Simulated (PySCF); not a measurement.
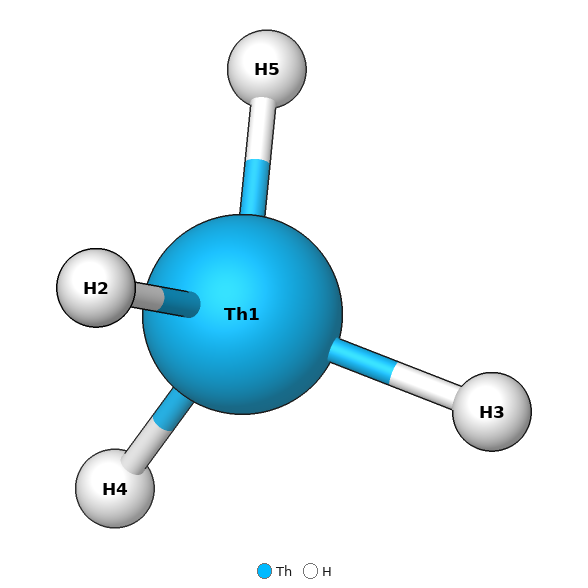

The atoms are numbered. Charge 0, singlet. The geometry was computed by an optimisation with PBE0/RSC97/def2-TZVP with core potentials.

What are the angles H2–Th1–H3?

```json
{"angle": "H2–Th1–H3", "degrees": "109.5"}
```

The search tried a few shapes and spins; others may lie lower.

Run time: the calculation behind this (5 atoms in its input) took 19 s of wall time on 4 threads (processor not recorded).
